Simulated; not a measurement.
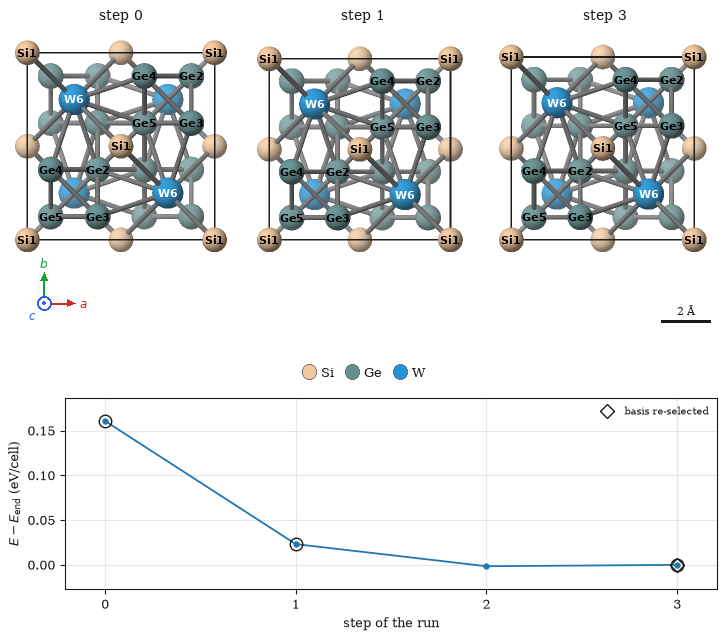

Frames of a relaxation of solid SiGe$_{4}$W (a generated structure, set up in F-43m) (coarse preliminary run), marked on the history of the run. A ball-and-stick model of the conventional cell (4 times the calculation's cell), seen along the c axis. Lengths and directions refer to the drawn axes.

Theory: DFT PBE, scalar-relativistic, plane waves, PAW.

Input file:
```yaml
crystal:
  lattice:
    - [0.0, 3.8534869, 3.8534869]
    - [3.8534869, 0.0, 3.8534869]
    - [3.8534869, 3.8534869, 0.0]
  atoms:
    - { symbol: Si, position: [0.0, 0.0, 0.0] }
    - { symbol: Ge, position: [0.87383896, 0.37538701, 0.37538701] }
    - { symbol: Ge, position: [0.37538701, 0.37538701, 0.37538701] }
    - { symbol: Ge, position: [0.37538701, 0.87383896, 0.37538701] }
    - { symbol: Ge, position: [0.37538701, 0.37538701, 0.87383896] }
    - { symbol: W, position: [0.75, 0.75, 0.75] }
basis:
  ecutwfc: 420
kpoints:
  mp_grid: { grid: [4, 4, 4] }
hamiltonian:
  xc: pbe
scf:
  occupations: { method: gaussian, width: 0.1 }
  lower_state_search: "off"
output:
  forces: true
  stress: true
  eigenvalues: true
relax:
  adjacent_minimum: "off"
  f_tol: 0.04
  max_steps: 70
  cell: { stress_tol: 0.4 }
```

Launched with:
```bash
dft run input.yaml --threads 1 --pin off --max-ram 2560MiB --backend cpu --events-out ev --progress --plain --runs-dir out
```

Question: What happens along the run?

Answer: After 2 accepted moves (3 points after the start) the energy has fallen by 0.161 eV per cell of the calculation. Largest force component: 0.17 eV/Å at the start, 0.0041 eV/Å at the end. Pressure: −5.83 GPa at the start and −0.26 GPa at the end. The SCF was repeated once at an unchanged geometry on a basis and grid sized afresh for the cell, which shifted the energy by 1.5 meV per cell of the calculation at most. The largest moves relative to the cell, 0.009 Å, are those of Ge2, Ge3, Ge4 and Ge5. Ge2 goes along [1 1 −1]. W and Si stay in place. Cell: a = b = c 7.707 → 7.530 Å (−2.3 %). Volume −6.7 %. Near-neighbour distances that change, for instance: Ge2–Ge3 2.716 → 2.639 Å, Si1–W6 3.337 → 3.260 Å, Ge2–W6 3.194 → 3.119 Å, Ge2–Ge3 (another image) 2.733 → 2.685 Å. The space group stays F-43m (No. 216). Cost: 8.2 s on 1 thread of Intel(R) Xeon(R) Gold 6455B (Sapphire Rapids) (shared host), peak memory 0.41 GiB. Energy changes below include the shifts from bases selected anew. From step 0 to 1: Ge atoms move most (0.02 Å), volume −9.5 %, energy −0.138 eV per cell of the calculation. From step 1 to 3: volume +3.0 %, energy −23.2 meV per cell of the calculation.
